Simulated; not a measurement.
```
Si Sn
1.0
     5.90760    0.00000    0.00000
     0.00000    5.90760    0.00000
     0.00000    0.00000    5.90760
Si Sn
3 4
Direct
  0.00000 0.50000 0.00000
  0.50000 0.00000 0.00000
  0.00000 0.00000 0.50000
  0.73512 0.73512 0.26488
  0.73512 0.26488 0.73512
  0.26488 0.73512 0.73512
  0.26488 0.26488 0.26488
```

Space group P-43m; a generated structure, not necessarily the stable one.

Method: DFT PBE, scalar-relativistic, plane waves, PAW.

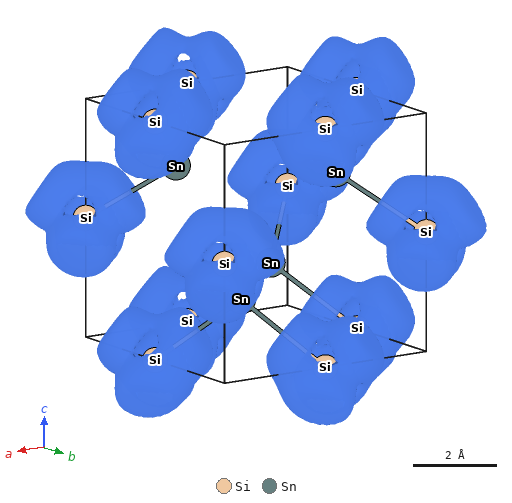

Si3Sn4. Isosurface of the electron localisation function at 0.65 (blue), seen at an oblique angle. Only the valence region is drawn (cores and ρ < 0.01 e/Å³ removed). Sticks mark near contacts.

Core electrons are frozen (PAW), and the valence fields are smoothed inside the atomic spheres.

Question: Describe the localisation domains.

Answer: The ELF exceeds this value in three regions on Si in which the atom's valence shell and bonds are merged, counted in one cell of 7 atoms. Regions shared between cells count once.

Values along some short contacts:
Si–Sn (2.61 Å): the ELF peaks at about 0.90 in the valence shell of Si, 0.9 Å from its nucleus, and is about 0.70 at the midpoint.

The PBE cell relaxation behind this (7 atoms in its input) took 58 s of wall time on one thread of Intel Xeon at 2.7 GHz, with a peak memory of 0.48 GiB. Command: `dft run input.yaml --threads 1 --pin off --max-ram 2560MiB --backend cpu --events-out ev --progress --plain --runs-dir out`. The host was shared, and the program was a development build.
